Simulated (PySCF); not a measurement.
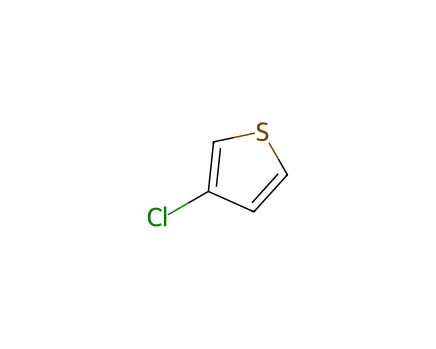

Simulated data, not a measurement (program: PySCF).

Give its SMILES.

Answer. Clc1ccsc1

Give the formula, hydrogens included.

Answer. C4H3ClS.

An optimisation with PBE0-D3(BJ)/def2-SVP gave a structure of which point group?

Answer. Cs.

Run time: the PBE0-D3(BJ)/def2-SVP geometry optimisation behind this (9 atoms in its input) took 31 s on one thread of Arm Neoverse V1, with a peak memory of 0.44 GiB. The host was shared with other jobs.
